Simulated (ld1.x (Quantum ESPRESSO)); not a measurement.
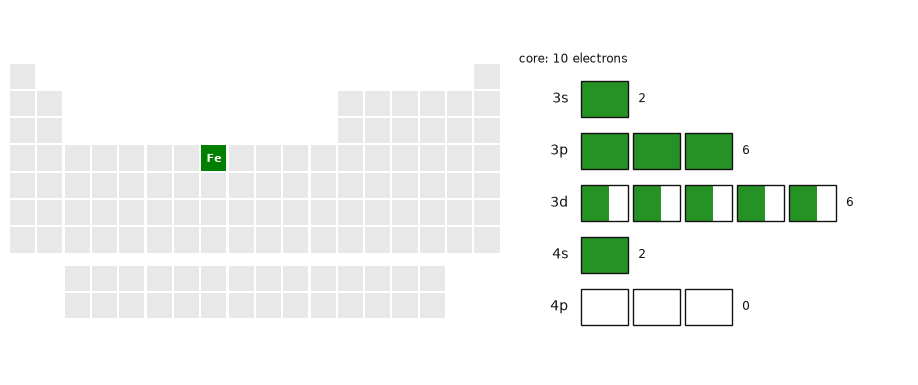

Fig. 1: Left, the place of iron in the periodic table; right, the valence shells of the reference configuration: a box for each of the 2l + 1 orbitals, shaded by the share of the shell that is filled, with the electron count at the right.

**Fe: pseudopotential generation (part 1 of 2)**

System: iron (Fe, Z = 26), core [Ne], reference valence 3s2 3p6 3d6 4s2 4p0, valence charge 16.
Method: TM potential, PBE, scalar-relativistic, made with ld1.x (Quantum ESPRESSO) 7.5.

### Key numbers

- outcome: generated; the pseudo-atom misses its reference levels by up to 0.56 eV (4s, which has no pseudo-wave of its own)
- reference test: the pseudo-atom misses its own reference levels by up to 0.56 eV
- cutoffs needed: 110 Ry and 180 Ry (the cutoffs, on a coarse ladder, from which the occupation-weighted sum of valence levels, in a spherical-Bessel basis at the reference potential, stays within 10 and 1 mRy of its value at 400 Ry); ghost states and empty shells don't enter this sum
- ghost test: no ghost state below the valence levels in the p, d, s, f channels (spherical-Bessel basis up to 400 Ry, 20 bohr box)
- largest excitation error: -3764 meV (all-electron minus pseudo) for 3s2 3p6 3d5 4s0 4p0, out of 7 test configurations
- range over which the phases arctan(r u′/u) at the test radius agree within 0.05 rad (a looser test near the poles than one of phase shifts): s: up to about -1.0 Ry; p: up to about 1.0 Ry; d: up to about 4.4 Ry
- hardware: 1 CPU thread, shared host
- wall time: 1.5 s

### Remarks

An excitation error of 3764 meV in its own tests makes this a poorly transferable potential.

### Input file
```
 &input
   title='Fe', zed=26., rel=1, dft='PBE', iswitch=3,
   config='[Ar] 3d6 4s2 4p0',
   nld=3, rlderiv=1.65, eminld=-9.0, emaxld=5.0, deld=0.04
 /
 &inputp
   pseudotype=2, tm=.true., lloc=0,
   nlcc=.true., new_core_ps=.true., rcore=1.00,
   file_pseudopw='Fe.UPF', file_wfcaegen='ae.wfc', file_wfcncgen='nc.wfc', file_beta='beta', file_chi='chi'
 /
3
3P  2  1   6.00   0.00  1.20  1.20  0.0
3D  3  2   6.00   0.00  1.50  1.50  0.0
3S  1  0   2.00   0.00  1.20  1.20  0.0
 &test
   configts(1)='3s2 3p6 3d6 4s2 4p0'
 /
```

### Input of the test run
```
 &input
   title='Fe', zed=26., rel=1, dft='PBE', iswitch=2,
   config='[Ar] 3d6 4s2 4p0'
 /
 &test
   file_pseudo='Fe.UPF', nconf=8,
   configts(1)='3s2 3p6 3d6 4s2 4p0',
   configts(2)='3s2 3p6 3d6 4s1 4p0',
   configts(3)='3s2 3p6 3d6 4s0 4p0',
   configts(4)='3s2 3p6 3d5 4s0 4p0',
   configts(5)='3s2 3p6 3d5 4s2 4p0',
   configts(6)='3s2 3p6 3d6 4s1.5 4p0',
   configts(7)='3s2 3p5 3d6 4s2 4p0',
   configts(8)='3s2 3p6 3d7 4s1 4p0'
 /
```

Command:
```bash
ld1.x < Fe.in > Fe.out
```

### Output
```
     Program LD1 v.7.5
     --------------------------- All-electron run ----------------------------

     Fe
     scalar relativistic calculation

     atomic number is 26.00
     dft =PBE   lsd =0 sic =0 latt =0  beta=0.20 tr2=1.0E-14
     Exchange-correlation= PBE
                           (   1   4   3   4   0   0   0)
     mesh =1191 r(mesh) = 101.18024 a.u. xmin = -7.00 dx = 0.01250
     1 Ry =  13.60569312 eV, c = 137.03599908

     n l     nl                  e(Ry)          e(Ha)          e(eV)
     1 0     1S 1( 2.00)      -514.4115      -257.2057     -6998.9247
     2 0     2S 1( 2.00)       -60.2488       -30.1244      -819.7264
     2 1     2P 1( 6.00)       -51.3354       -25.6677      -698.4539
     3 0     3S 1( 2.00)        -6.9102        -3.4551       -94.0175
     3 1     3P 1( 6.00)        -4.4131        -2.2065       -60.0427
     3 2     3D 1( 6.00)        -0.5516        -0.2758        -7.5048
     4 0     4S 1( 2.00)        -0.3889        -0.1945        -5.2918
     4 1     4P 1( 0.00)        -0.0974        -0.0487        -1.3253

     final scf error:  5.6E-15 reached in  30 iterations

     Etot =   -2544.902313 Ry,   -1272.451157 Ha,  -34625.159902 eV

     Ekin =    2575.339029 Ry,    1287.669514 Ha,   35039.272513 eV
     Encl =   -6085.383349 Ry,   -3042.691675 Ha,  -82795.858387 eV
     Eh   =    1076.231767 Ry,     538.115884 Ha,   14642.879154 eV
     Exc  =    -111.089760 Ry,     -55.544880 Ha,   -1511.453182 eV

     normalization and overlap integrals

     s(1S/1S) =  1.000000  <r> =   0.0585  <r2> =    0.0046  r(max) =   0.0385
     s(2S/2S) =  1.000000  <r> =   0.2669  <r2> =    0.0841  r(max) =   0.2213
     s(2P/2P) =  1.000000  <r> =   0.2355  <r2> =    0.0682  r(max) =   0.1790
     s(3S/3S) =  1.000000  <r> =   0.8106  <r2> =    0.7587  r(max) =   0.6990
     s(3P/3P) =  1.000000  <r> =   0.8577  <r2> =    0.8683  r(max) =   0.7167
     s(3D/3D) =  1.000000  <r> =   1.1409  <r2> =    1.7649  r(max) =   0.7078
     s(4S/4S) =  1.000000  <r> =   2.9886  <r2> =   10.4166  r(max) =   2.4095
     s(4P/4P) =  1.000000  <r> =   4.4716  <r2> =   24.1571  r(max) =   3.3348

     ------------------------ End of All-electron run ------------------------

     --------------------- Generating NC pseudopotential ---------------------

      Generating local pot.: lloc=0, matching radius rcloc =   1.2000

      Computing core charge for nlcc:

       r > 1.00 : true rho core
      Core charge pseudized with two Bessel functions
      Integrated core pseudo-charge :   2.25

      Wfc   3P  rcut= 1.212  Using Troullier-Martins method

      Wfc   3D  rcut= 1.517  Using Troullier-Martins method

     ------------------- End of pseudopotential generation -------------------

     --------------------------- All-electron run ----------------------------

     Fe
     scalar relativistic calculation

     atomic number is 26.00
     dft =PBE   lsd =0 sic =0 latt =0  beta=0.20 tr2=1.0E-14
     Exchange-correlation= PBE
                           (   1   4   3   4   0   0   0)
     mesh =1191 r(mesh) = 101.18024 a.u. xmin = -7.00 dx = 0.01250
     1 Ry =  13.60569312 eV, c = 137.03599908

     n l     nl                  e(Ry)          e(Ha)          e(eV)
     1 0     1S 1( 2.00)      -514.4115      -257.2057     -6998.9247
     2 0     2S 1( 2.00)       -60.2488       -30.1244      -819.7264
     2 1     2P 1( 6.00)       -51.3354       -25.6677      -698.4539
     3 0     3S 1( 2.00)        -6.9102        -3.4551       -94.0175
     3 1     3P 1( 6.00)        -4.4131        -2.2065       -60.0427
     3 2     3D 1( 6.00)        -0.5516        -0.2758        -7.5048
     4 0     4S 1( 2.00)        -0.3889        -0.1945        -5.2918
     4 1     4P 1( 0.00)        -0.0974        -0.0487        -1.3253

     final scf error:  5.6E-15 reached in  30 iterations

     Etot =   -2544.902313 Ry,   -1272.451157 Ha,  -34625.159902 eV

     Ekin =    2575.339029 Ry,    1287.669514 Ha,   35039.272513 eV
     Encl =   -6085.383349 Ry,   -3042.691675 Ha,  -82795.858387 eV
     Eh   =    1076.231767 Ry,     538.115884 Ha,   14642.879154 eV
     Exc  =    -111.089760 Ry,     -55.544880 Ha,   -1511.453182 eV

     normalization and overlap integrals

     s(1S/1S) =  1.000000  <r> =   0.0585  <r2> =    0.0046  r(max) =   0.0385
     s(2S/2S) =  1.000000  <r> =   0.2669  <r2> =    0.0841  r(max) =   0.2213
     s(2P/2P) =  1.000000  <r> =   0.2355  <r2> =    0.0682  r(max) =   0.1790
     s(3S/3S) =  1.000000  <r> =   0.8106  <r2> =    0.7587  r(max) =   0.6990
     s(3P/3P) =  1.000000  <r> =   0.8577  <r2> =    0.8683  r(max) =   0.7167
     s(3D/3D) =  1.000000  <r> =   1.1409  <r2> =    1.7649  r(max) =   0.7078
     s(4S/4S) =  1.000000  <r> =   2.9886  <r2> =   10.4166  r(max) =   2.4095
     s(4P/4P) =  1.000000  <r> =   4.4716  <r2> =   24.1571  r(max) =   3.3348

     ------------------------ End of All-electron run ------------------------

     Computing logarithmic derivative in   1.64571
     Computing logarithmic derivative in   1.64571
     Computing the partial wave expansion
       no projector for channel:   0
     R is outside the sphere for l=    1 j= 0.00
     R is outside the sphere for l=    2 j= 0.00

     ---------------------- Testing the pseudopotential ----------------------

     Fe
     scalar relativistic calculation

     atomic number is 26.00   valence charge is 16.00
     dft =PBE   lsd =0 sic =0 latt =0  beta=0.20 tr2=1.0E-14
     mesh =1191 r(mesh) = 101.18024 xmin = -7.00 dx = 0.01250

     n l     nl             e AE (Ry)        e PS (Ry)    De AE-PS (Ry)
     1 0     3S   1( 2.00)       -6.91016       -6.91016        0.00000
     2 1     3P   1( 6.00)       -4.41305       -4.41307        0.00002
     3 2     3D   1( 6.00)       -0.55159       -0.55159        0.00000
     2 0     4S   1( 2.00)       -0.38894       -0.43029        0.04136  !
     3 1     4P   1( 0.00)       -0.09741       -0.10230        0.00488

     eps = 3.3E-15  iter = 17

     Etot =   -2544.902313 Ry,   -1272.451157 Ha,  -34625.159902 eV
     Etotps =  -247.635092 Ry,    -123.817546 Ha,   -3369.247072 eV

     Ekin =     120.939043 Ry,      60.469522 Ha,    1645.459507 eV
     Encl =    -512.503889 Ry,    -256.251945 Ha,   -6972.970641 eV
     Ehrt =     209.434720 Ry,     104.717360 Ha,    2849.504535 eV
     Ecxc =     -27.578405 Ry,     -13.789203 Ha,    -375.223320 eV
     (Ecc =      -0.995670 Ry,      -0.497835 Ha,     -13.546779 eV)
     Epseu=     -37.926561 Ry,     -18.963281 Ha,    -516.017154 eV

     ---------------------- End of pseudopotential test ----------------------
```

### Output of the test run (extracts)
```
     ---------------------- Testing the pseudopotential ----------------------

     Fe
     scalar relativistic calculation

     atomic number is 26.00   valence charge is 16.00
     dft =PBE   lsd =0 sic =0 latt =0  beta=0.20 tr2=1.0E-14
     mesh =1191 r(mesh) = 101.18024 xmin = -7.00 dx = 0.01250

     n l     nl             e AE (Ry)        e PS (Ry)    De AE-PS (Ry)
     1 0     3S   1( 2.00)       -6.91016       -6.91016        0.00000
     2 1     3P   1( 6.00)       -4.41305       -4.41307        0.00002
     3 2     3D   1( 6.00)       -0.55159       -0.55159        0.00000
     2 0     4S   1( 2.00)       -0.38894       -0.43029        0.04136  !
     3 1     4P   1( 0.00)       -0.09741       -0.10230        0.00488

     eps = 4.3E-15  iter = 17

     Etot =   -2544.902313 Ry,   -1272.451157 Ha,  -34625.159902 eV
     Etotps =  -247.635092 Ry,    -123.817546 Ha,   -3369.247075 eV

     Ekin =     120.939043 Ry,      60.469521 Ha,    1645.459504 eV
     Encl =    -512.503889 Ry,    -256.251945 Ha,   -6972.970641 eV
     Ehrt =     209.434720 Ry,     104.717360 Ha,    2849.504536 eV
     Ecxc =     -27.578405 Ry,     -13.789203 Ha,    -375.223320 eV
     (Ecc =      -0.995670 Ry,      -0.497835 Ha,     -13.546779 eV)
     Epseu=     -37.926561 Ry,     -18.963281 Ha,    -516.017153 eV

     ---------------------- End of pseudopotential test ----------------------

     ---------------------- Testing the pseudopotential ----------------------

     Fe
     scalar relativistic calculation

     atomic number is 26.00   valence charge is 16.00
     dft =PBE   lsd =0 sic =0 latt =0  beta=0.20 tr2=1.0E-14
     mesh =1191 r(mesh) = 101.18024 xmin = -7.00 dx = 0.01250

     n l     nl             e AE (Ry)        e PS (Ry)    De AE-PS (Ry)
     1 0     3S   1( 2.00)       -7.53679       -7.58145        0.04465  !
     2 1     3P   1( 6.00)       -5.04068       -5.08434        0.04366  !
     3 2     3D   1( 6.00)       -1.17273       -1.21458        0.04185  !
     2 0     4S   1( 1.00)       -0.90612       -0.99760        0.09148  !
     3 1     4P   1( 0.00)       -0.53939       -0.58536        0.04597  !

     eps = 6.3E-15  iter = 17

     Etot =   -2544.260749 Ry,   -1272.130374 Ha,  -34616.430970 eV
     Etotps =  -246.927975 Ry,    -123.463988 Ha,   -3359.626252 eV
     dEtot_ae =       0.641565 Ry
     dEtot_ps =       0.707117 Ry,   Delta E=      -0.065553 Ry

     Ekin =     121.398676 Ry,      60.699338 Ha,    1651.713132 eV
     Encl =    -502.015511 Ry,    -251.007755 Ha,   -6830.268984 eV
     Ehrt =     199.166372 Ry,      99.583186 Ha,    2709.796539 eV
     Ecxc =     -27.093881 Ry,     -13.546940 Ha,    -368.631026 eV
     (Ecc =      -0.995670 Ry,      -0.497835 Ha,     -13.546779 eV)
     Epseu=     -38.383632 Ry,     -19.191816 Ha,    -522.235913 eV

     ---------------------- End of pseudopotential test ----------------------

     ---------------------- Testing the pseudopotential ----------------------

     Fe
     scalar relativistic calculation

     atomic number is 26.00   valence charge is 16.00
     dft =PBE   lsd =0 sic =0 latt =0  beta=0.20 tr2=1.0E-14
     mesh =1191 r(mesh) = 101.18024 xmin = -7.00 dx = 0.01250

     n l     nl             e AE (Ry)        e PS (Ry)    De AE-PS (Ry)
     1 0     3S   1( 2.00)       -8.26651       -8.36108        0.09457  !
     2 1     3P   1( 6.00)       -5.77068       -5.86280        0.09213  !
     3 2     3D   1( 6.00)       -1.89018       -1.97849        0.08831  !
     2 0     4S   1( 0.00)       -1.48462       -1.63435        0.14973  !
     3 1     4P   1( 0.00)       -1.05088       -1.15218        0.10130  !

     eps = 4.7E-15  iter = 17

     Etot =   -2543.069838 Ry,   -1271.534919 Ha,  -34600.227810 eV
     Etotps =  -245.616896 Ry,    -122.808448 Ha,   -3341.788111 eV
     dEtot_ae =       1.832475 Ry
     dEtot_ps =       2.018197 Ry,   Delta E=      -0.185722 Ry

     Ekin =     121.858419 Ry,      60.929209 Ha,    1657.968249 eV
     Encl =    -489.835332 Ry,    -244.917666 Ha,   -6664.549208 eV
     Ehrt =     187.965320 Ry,      93.982660 Ha,    2557.398460 eV
     Ecxc =     -26.559124 Ry,     -13.279562 Ha,    -361.355289 eV
     (Ecc =      -0.995670 Ry,      -0.497835 Ha,     -13.546779 eV)
     Epseu=     -39.046178 Ry,     -19.523089 Ha,    -531.250322 eV

     ---------------------- End of pseudopotential test ----------------------
```

(Continued in part 2.)
